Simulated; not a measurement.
This input was run:

```
crystal:
  lattice:
    - [4.2648825702, 0.0, 0.0]
    - [0.0, 4.2648825702, 0.0]
    - [0.0, 0.0, 6.6465963521]
  atoms:
    - { symbol: Al, position: [0.0, 0.0, 0.8176275947] }
    - { symbol: Al, position: [0.0, 0.0, 0.1823724053] }
    - { symbol: Ge, position: [0.0, 0.5, 0.5] }
    - { symbol: Ge, position: [0.5, 0.0, 0.5] }
    - { symbol: Ge, position: [0.5, 0.5, 0.0] }
    - { symbol: B, position: [0.0, 0.5, 0.0] }
    - { symbol: B, position: [0.5, 0.0, 0.0] }
    - { symbol: B, position: [0.0, 0.0, 0.5] }
    - { symbol: "N", position: [0.5, 0.5, 0.5] }
basis:
  ecutwfc: 420
kpoints:
  mp_grid: { grid: [10, 10, 6] }
  band_path:
    path:
      - [[0.0, 0.0, 0.0], [0.0, 0.5, 0.0], [0.5, 0.5, 0.0], [0.0, 0.0, 0.0], [0.0, 0.0, 0.5], [0.0, 0.5, 0.5], [0.5, 0.5, 0.5], [0.0, 0.0, 0.5]]
      - [[0.0, 0.5, 0.0], [0.0, 0.5, 0.5]]
      - [[0.5, 0.5, 0.0], [0.5, 0.5, 0.5]]
    npoints: 14
hamiltonian:
  xc: pbe
scf:
  occupations: { method: gaussian, width: 0.1 }
  n_extra_bands: 22
output:
  forces: true
  stress: true
  eigenvalues: true
  populations: true
  dos: { projected: true, de: 0.02, nscf_kmesh: { grid: [12, 12, 8] } }
  bader: true
  write_density: true
  write_potential: true
  elf: true
  volumetric_format: npy
```

Run as:
```bash
dft run input.yaml --threads 1 --pin off --max-ram 2048MiB --backend cpu --events-out ev --progress --plain --runs-dir out
```

What does the calculation give for the electronic structure? The path is Γ–X–M–Γ–Z–R–A–Z|X–R|M–A.

A metal: 4 bands cross the Fermi level along this path. Bands cross the Fermi level on Γ–X, X–M, M–Γ, Γ–Z, Z–R, R–A, A–Z and M–A, and not on X–R. At Γ the nearest levels lie 0.67 eV below and 0.21 eV above the Fermi level.

The structure is an invented one, so it need not be a known or stable phase.

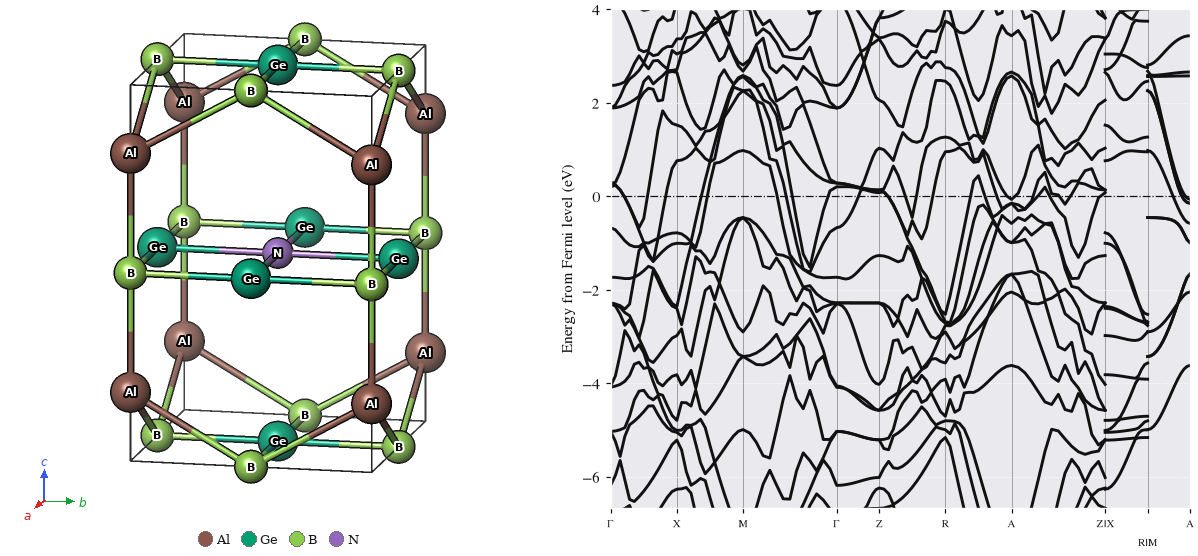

Band structure, beside the structure. Energies are counted from the Fermi level.

Timing: the PBE single point behind this (9 atoms in its input) took 2.1 min of wall time on one thread of Intel Xeon Platinum 8581C (Emerald Rapids), with a peak memory of 0.86 GiB. The host was shared, so the time is rough. The program was a development build.
